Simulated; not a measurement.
# 8 H2O + 1 SH2 in a periodic box: molecular dynamics, part 3 of 3

The plan is to see how the packed molecules move, order and perhaps react. The start is relaxed first. Runs: 300 steps of 0.5 fs under a Langevin thermostat at 250 K; 400 steps of 0.5 fs under a Langevin thermostat at 250 K. The molecules were packed at random to 0.986 g/cm³.

DFT PBE+D3(BJ), plane waves, PAW, scalar-relativistic, no spin polarisation. Earlier steps stand in the parts before.

**9. The trajectory**

One step in 21; energies are changes from step 0; msd is the mean square displacement from the start, the centre of mass held:

| time (fs) | T (K) | potential energy change (meV/atom) | msd H (Å²) | msd O (Å²) | msd S (Å²) |
| --- | --- | --- | --- | --- | --- |
| 0.0 | 241 | 0.0 | 0.000 | 0.000 | 0.000 |
| 10.5 | 246 | 5.7 | 0.024 | 0.002 | 0.002 |
| 21.0 | 215 | 2.9 | 0.054 | 0.007 | 0.005 |
| 31.5 | 318 | 0.0 | 0.067 | 0.019 | 0.024 |
| 42.0 | 283 | 4.4 | 0.086 | 0.026 | 0.049 |
| 52.5 | 271 | -4.3 | 0.116 | 0.037 | 0.072 |
| 63.0 | 267 | 2.5 | 0.166 | 0.051 | 0.101 |
| 73.5 | 278 | 4.3 | 0.177 | 0.064 | 0.121 |
| 84.0 | 317 | -2.0 | 0.161 | 0.078 | 0.119 |
| 94.5 | 218 | 2.1 | 0.156 | 0.089 | 0.112 |
| 105.0 | 329 | -1.9 | 0.149 | 0.102 | 0.106 |
| 115.5 | 284 | 2.0 | 0.171 | 0.117 | 0.095 |
| 126.0 | 248 | 6.6 | 0.192 | 0.128 | 0.096 |
| 136.5 | 299 | 5.1 | 0.219 | 0.134 | 0.107 |
| 147.0 | 271 | -4.0 | 0.276 | 0.137 | 0.124 |
| 157.5 | 277 | 6.2 | 0.329 | 0.140 | 0.125 |
| 168.0 | 258 | 9.2 | 0.358 | 0.138 | 0.120 |
| 178.5 | 338 | 6.8 | 0.300 | 0.151 | 0.106 |
| 189.0 | 334 | 4.8 | 0.279 | 0.170 | 0.101 |
| 199.5 | 302 | 7.9 | 0.304 | 0.190 | 0.093 |
| 200.0 | 279 | 8.0 | 0.304 | 0.191 | 0.093 |

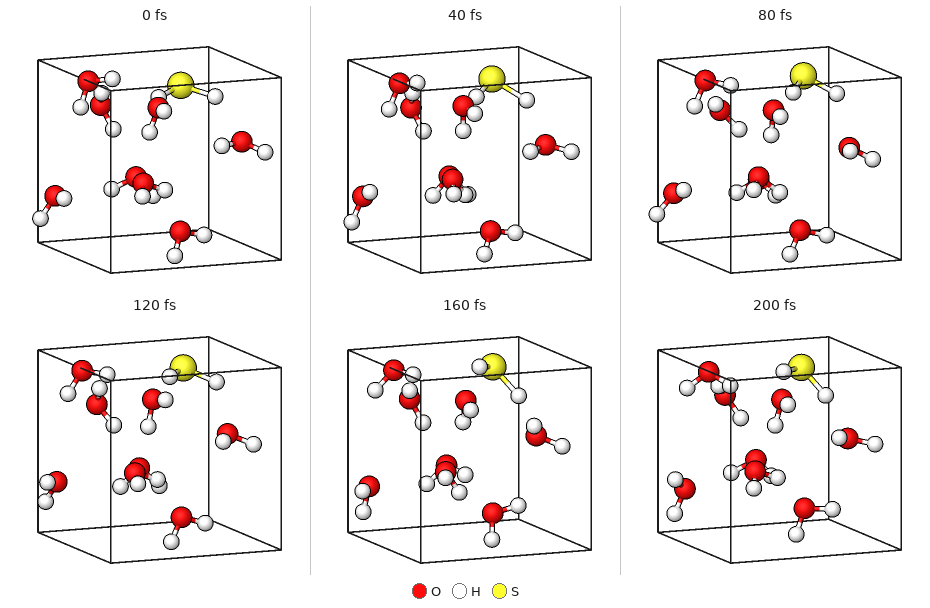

The system at six times, viewed slightly off an axis. Each atom of the cell is drawn once. Atoms are followed across the cell's faces. Sticks are the contacts of the first frame, kept unless stretched by 40 %.

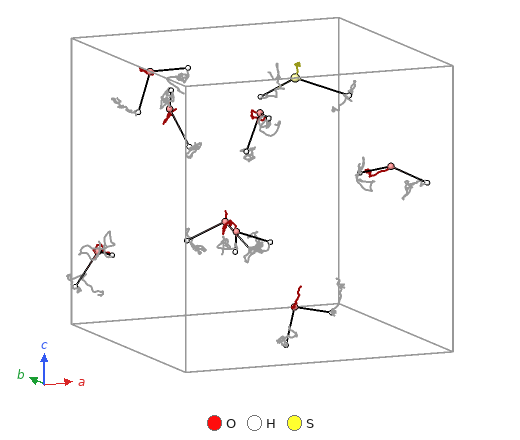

The track of every atom over the whole run, drawn from its starting place (pale balls).

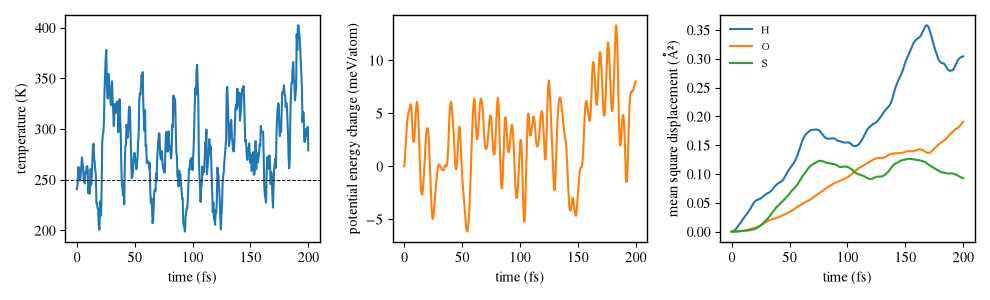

Traces against time; each panel has its own scale. The dashed line is the set temperature.

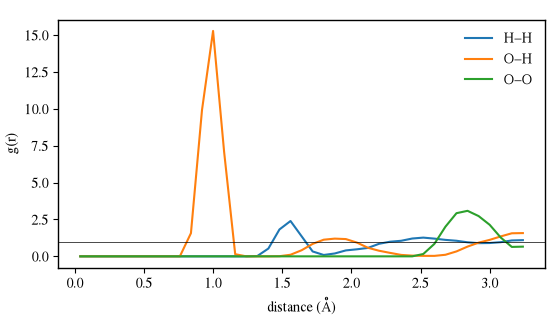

Pair distribution functions over the second half of the run, in bins of 0.08 Å, lightly smoothed, out to 3.3 Å.

First peaks of g(r) (not always the tallest), and, where a minimum follows, the mean number of second-named atoms round a first-named one up to the next minimum:

| pair | peak (Å) | height | minimum (Å) | neighbours |
| --- | --- | --- | --- | --- |
| H–H | 1.56 | 2.4 | 1.80 | 0.9 |
| O–H | 1.00 | 15.3 | 1.24 | 2.0 |
| O–O | 2.84 | 3.1 | - | - |

**10. Snapshots as a file**

Positions (Å) and forces (eV/Å):

```xyz
27
Lattice="6.694 0.000 0.000 0.000 6.694 0.000 0.000 0.000 6.694" Properties=species:S:1:pos:R:3:forces:R:3 pbc="T T T" time_fs=50.0 T=277 dE=-0.0209
O     1.848    7.317    5.707    0.261   -0.549    0.526
H     1.774    7.602    4.772    0.106   -0.167   -0.343
H     1.855    6.324    5.639    0.045    0.290   -0.185
O     6.638    5.460    1.771    0.378   -2.064    1.376
H     6.173    5.327    0.942   -0.417    0.478   -1.046
H     6.522    4.524    2.152    0.258    1.581   -0.113
O     6.785    2.529    6.387   -0.413    0.102    0.050
H     6.295    2.414    5.543   -0.082    0.394    0.013
H     7.196    1.646    6.476    0.412    0.083    0.015
O     2.676    3.883    2.524    0.641   -0.565    1.208
H     2.218    4.391    1.854   -0.127   -0.046   -0.660
H     3.186    3.133    2.123   -0.780    0.779   -0.471
O     5.900    2.732    3.620   -0.260   -0.585   -0.170
H     6.777    2.312    3.459   -0.133   -0.099   -0.209
H     5.272    2.001    3.399    0.482    0.514    0.194
O     3.418    1.815    0.805   -0.581   -0.470   -0.361
H     4.372    1.810    0.687    0.525   -0.089   -0.204
H     3.016    1.339   -0.009    0.129    0.453    0.820
O     1.510    4.639    4.988    0.094   -0.602    0.219
H     1.188    4.008    5.684    0.073    0.008   -0.545
H     1.903    4.089    4.257   -0.091    0.562    0.303
O     1.523    0.900    3.042    0.010    0.326   -0.259
H     1.076    0.142    2.622   -0.359   -0.317    0.000
H     2.175    1.176    2.366    0.112    0.125    0.012
S     5.396    6.283    5.555   -2.239   -0.004    0.261
H     6.339    5.653    4.937    1.497   -0.827   -0.836
H     4.478    5.362    5.053    0.460    0.689    0.403
27
Lattice="6.694 0.000 0.000 0.000 6.694 0.000 0.000 0.000 6.694" Properties=species:S:1:pos:R:3:forces:R:3 pbc="T T T" time_fs=100.0 T=259 dE=0.0505
O     1.901    7.414    5.526    0.091   -0.001    1.211
H     1.842    7.532    4.544   -0.198   -0.143   -0.149
H     1.735    6.461    5.732    0.257    0.469   -0.660
O     6.780    5.521    1.874   -0.191   -3.054    0.683
H     6.175    5.787    1.173   -0.407    0.437   -0.805
H     6.497    4.524    1.980    0.655    2.496    0.013
O     6.752    2.780    6.431   -0.509    1.082    0.580
H     6.178    2.643    5.667   -0.627    0.329   -0.756
H     7.338    2.051    6.283    1.314   -1.453   -0.005
O     2.757    4.016    2.397   -1.971    2.025    0.037
H     1.995    4.399    1.845    1.351   -0.584    0.832
H     3.045    3.244    1.921    0.485   -1.209   -0.822
O     5.638    2.562    3.654   -0.884   -0.807    0.092
H     6.397    2.371    3.088    0.824   -0.060   -0.094
H     5.226    1.660    3.636    0.043    0.709    0.271
O     3.430    1.704    0.920   -1.738    0.150    0.193
H     4.330    1.662    0.627    1.114   -0.125   -0.376
H     2.858    1.496    0.123    0.541   -0.160    0.166
O     1.394    4.714    4.789    0.550   -0.448   -0.176
H     1.162    4.014    5.443   -0.010   -0.123   -0.307
H     1.906    4.290    4.033   -0.320    0.271    0.575
O     1.325    1.039    2.978    0.634    0.943   -0.077
H     1.037    0.147    2.757   -0.516   -0.855   -0.372
H     2.066    1.227    2.362   -0.034   -0.069    0.085
S     5.449    6.263    5.582   -0.966    0.179    0.204
H     6.472    5.466    5.247    0.395   -0.210   -0.407
H     4.535    5.282    5.344    0.117    0.213    0.065
27
Lattice="6.694 0.000 0.000 0.000 6.694 0.000 0.000 0.000 6.694" Properties=species:S:1:pos:R:3:forces:R:3 pbc="T T T" time_fs=150.0 T=267 dE=-0.0715
O     1.926    7.442    5.553    0.297    1.119    0.196
H     2.058    7.811    4.645   -0.317   -0.455    0.144
H     1.707    6.497    5.404    0.194   -0.345   -0.116
O     6.913    5.534    1.719    0.073   -0.525    0.650
H     6.766    5.940    0.851   -0.329   -0.104   -0.431
H     6.256    4.809    1.781    0.253    0.328   -0.163
O     6.765    2.923    6.453    0.694   -0.619   -0.487
H     6.243    2.940    5.616   -0.004   -0.133    0.172
H     7.369    2.134    6.319   -0.568    0.418    0.055
O     2.742    4.208    2.484   -0.340    0.362   -0.019
H     2.024    4.333    1.838   -0.163    0.329    0.049
H     3.087    3.344    2.237    0.448   -0.620   -0.107
O     5.534    2.594    3.705    1.061    0.398   -0.281
H     6.423    2.286    3.369   -0.549    0.006    0.074
H     5.152    1.790    4.063   -0.334   -0.679    0.197
O     3.437    1.617    1.144    0.936   -0.299   -1.076
H     4.397    1.353    1.217   -1.160    0.344   -0.007
H     3.197    1.448    0.179    0.010   -0.099    0.924
O     1.544    4.863    4.882   -0.660   -1.214    0.795
H     1.231    4.008    5.310    0.119    1.184    0.053
H     1.884    4.566    4.023    0.676   -0.049   -0.812
O     1.334    1.076    2.845    0.283   -0.023   -0.527
H     0.965    0.157    2.775    0.149    0.501   -0.268
H     1.981    1.166    2.073   -0.475   -0.172    1.029
S     5.387    6.124    5.617   -0.922   -0.386    0.065
H     6.079    5.333    4.759    0.011    0.046    0.141
H     4.408    5.165    5.863    0.618    0.687   -0.250
27
Lattice="6.694 0.000 0.000 0.000 6.694 0.000 0.000 0.000 6.694" Properties=species:S:1:pos:R:3:forces:R:3 pbc="T T T" time_fs=200.0 T=279 dE=0.2164
O     2.202    7.329    5.574   -0.620   -1.065    0.082
H     1.976    7.425    4.624    0.014    0.673   -0.254
H     1.994    6.309    5.568    0.394    0.950    0.401
O     7.119    5.391    1.621    0.134    0.260    0.543
H     6.759    5.493    0.719   -0.235   -0.079   -0.221
H     6.497    4.817    2.103   -0.004   -0.123   -0.219
O     6.952    2.821    6.359    1.075   -0.793   -0.293
H     6.228    3.103    5.770    0.074   -0.673   -0.327
H     7.451    2.018    5.955   -1.008    1.220    0.532
O     2.774    4.367    2.688   -0.911    1.233   -0.403
H     2.007    4.847    2.189    1.263   -1.341    0.473
H     3.022    3.552    2.223   -0.142   -0.083   -0.254
O     5.614    2.582    3.569    1.062   -0.199   -0.131
H     6.478    2.099    3.383   -0.778    0.462    0.082
H     4.981    1.877    3.761   -0.104   -0.143    0.106
O     3.482    1.572    1.331    1.883   -0.918    0.011
H     4.364    1.051    1.321   -1.842    1.267   -0.129
H     3.128    1.493    0.415   -0.025   -0.335    0.016
O     1.748    4.805    5.068    0.094    0.441    0.154
H     1.206    4.132    5.552    0.506   -0.380   -0.394
H     2.241    4.518    4.238   -0.570   -0.429    0.345
O     1.336    1.075    2.931   -0.248    0.960    1.422
H     0.974    0.338    2.454   -0.568   -1.248   -0.757
H     2.248    1.153    2.615    0.505    0.301   -0.781
S     5.289    6.085    5.611   -0.812   -0.052    0.460
H     5.987    5.492    4.633   -0.004   -0.418   -0.123
H     4.217    5.193    5.681    0.869    0.513   -0.342
```

Reading of run 2. Against a set 250 K the second half averages 291 K with a spread of 41 K (in equilibrium 27 atoms would scatter by about 39 K, over a far longer run). Over the second half H atoms stand 0.5 Å (root mean square) from where they began, and the farthest move is 1.2 Å.

**11. Outcome**

What follows sums up all 3 parts.

```
                                    quantity                                    value
                     relaxation of the start  14 moves, 4.840 eV lower, not converged
                               run 1: length                      300 steps of 0.5 fs
     run 1: temperature, first and last step                            241 and 246 K
             run 1: temperature, second half            mean 233 K, from 175 to 306 K
        run 1: potential energy, second half  +21 meV/atom from this run's first step
run 1: mean square displacement, second half             H 0.198, O 0.142, S 0.012 Å²
                               run 2: length                      400 steps of 0.5 fs
     run 2: temperature, first and last step                            241 and 279 K
             run 2: temperature, second half            mean 291 K, from 201 to 402 K
        run 2: potential energy, second half   +4 meV/atom from this run's first step
run 2: mean square displacement, second half             H 0.256, O 0.138, S 0.108 Å²
```

In words: Mean temperatures of the second halves: 233 K, 291 K. In the last run: over the second half H atoms stand 0.5 Å (root mean square) from where they began, and the farthest move is 1.2 Å. Averages from a run of 200 fs with 27 atoms are rough. The nuclei move classically, without zero-point motion, which matters most for hydrogen. Accuracy level and mesh were kept low to afford the steps.

Timing: 3 timed runs behind this (inputs of 27 atoms; 1 unconverged or failed) lasted 29 s to 9.8 min of wall time each, on one thread of Arm Neoverse V1. Launch command: `dft run input.yaml --threads 1 --pin off --max-ram 3072MiB --backend cpu --events-out ev --progress --plain --runs-dir out`. The hosts were shared, so the times are rough. The program was a development build.
